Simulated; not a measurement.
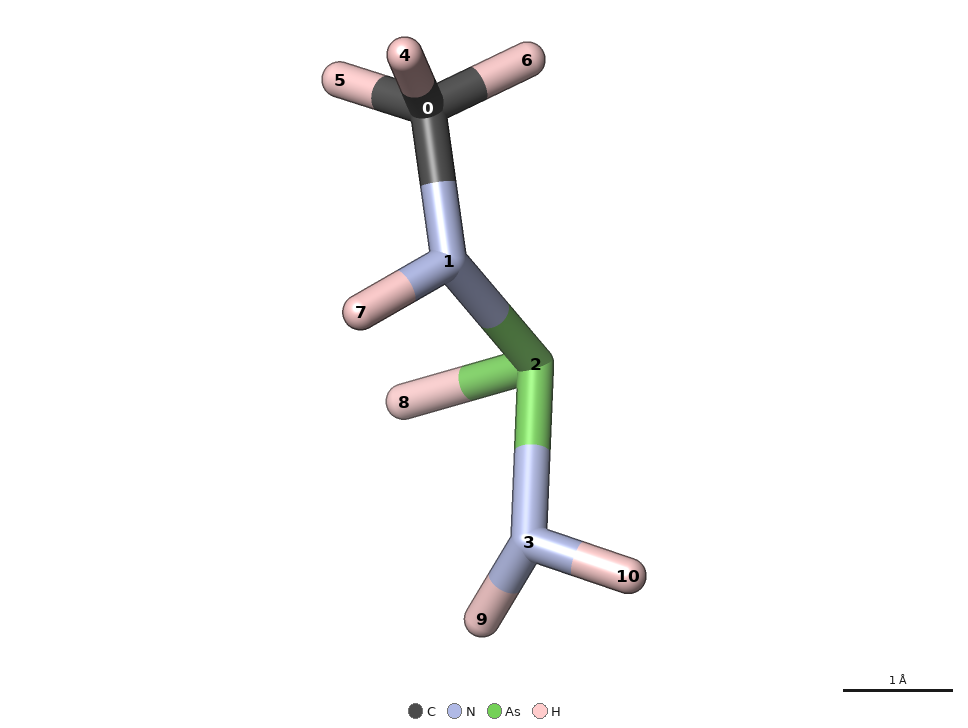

The structure as it stands in the input. Atoms are numbered from 0, in the order of the input.

Input file:

```yaml
crystal:
  periodic: [false, false, false]
  atoms:
    - {symbol: C, position_ang: [-0.306928, 1.748601, 0.664142]}
    - {symbol: N, position_ang: [-0.307737, 0.306913, 0.542368]}
    - {symbol: As, position_ang: [0.927994, -0.451055, -0.590480]}
    - {symbol: N, position_ang: [0.394336, -2.204544, -0.294797]}
    - {symbol: H, position_ang: [-0.869287, 2.049978, 1.552559]}
    - {symbol: H, position_ang: [-0.729216, 2.284481, -0.198840]}
    - {symbol: H, position_ang: [0.720105, 2.100839, 0.797201]}
    - {symbol: H, position_ang: [-1.232864, -0.083597, 0.421544]}
    - {symbol: H, position_ang: [0.178434, -0.389603, -1.942315]}
    - {symbol: H, position_ang: [0.200736, -2.696900, -1.155784]}
    - {symbol: H, position_ang: [1.089927, -2.722115, 0.225103]}
basis:
  gaussian: {orbitals: def2-SVP}
hamiltonian: {xc: {name: BLYP}, dispersion: d3bjatm}
md: {timestep: 2 fs, n_steps: 30, ensemble: nvt_langevin, temperature: 1500, initial_velocities: maxwell_boltzmann, friction: 0.01, seed: 362}
```

It was started with:

```sh
dft run in.yaml --threads 4 --pin off --events-out ev --progress --plain --max-ram 10444MiB
```

Output (its end):

```
mean field -64959.51422481 eV, -2387.2181166216 hartree, gradient 2.8e-5 eV, S^2 0.000000; 1 other end points of the search recorded, 0 dependent functions left out
the calculation of the forces begins
reference -64959.51454245 eV, -2387.2181282946 hartree; 30, 30 occupied and 79, 79 virtual orbitals, 1271 factors
md step    30: t =    60.00 fs  T =  1428.6 K  F+E_penalty+E_count = -64959.96347080 eV  E_kin = 2.031302 eV  (30 SCF iters, 5 dispersion substeps)
Total energy: -64959.96378844 eV, -2387.2346377804 hartree
Atom 0 at    -0.096283     1.830498     0.225845 Å, force    -1.478953     0.401266     1.708780 eV/Å
Atom 1 at    -0.175247     0.463138     0.664789 Å, force    -1.458314    -3.986220    -0.645410 eV/Å
Atom 2 at     1.012421    -0.850341    -0.516733 Å, force     1.146807     1.861990     1.427080 eV/Å
Atom 3 at     0.335671    -2.528007    -0.218186 Å, force    -0.169115    -2.693943     3.728101 eV/Å
Atom 4 at    -0.881704     2.436557     0.815660 Å, force     0.998880    -0.355927    -0.305163 eV/Å
Atom 5 at    -0.337087     2.060982    -0.800926 Å, force     0.047004     0.186267    -1.322732 eV/Å
Atom 6 at     0.916837     2.123249     0.515311 Å, force     0.380813     0.804019    -0.221662 eV/Å
Atom 7 at    -1.189573    -0.024668     0.710495 Å, force     2.158217     1.647045    -0.475462 eV/Å
Atom 8 at     0.488457    -0.934852    -1.945726 Å, force    -0.811930     0.475161    -0.507433 eV/Å
Atom 9 at    -0.626052    -2.414180     0.108922 Å, force    -1.061802     0.011972    -0.753673 eV/Å
Atom 10 at     0.624032    -3.040509     0.771656 Å, force     0.248393     1.648370    -2.632426 eV/Å
Dipole moment:    -0.303736    -0.000113     0.110522 e Å
```

The run converged.

The run behind this (11 atoms in its input) took 36 s on 4 threads of Arm Neoverse V1. The host was shared, so the time is rough. The program was a development build.
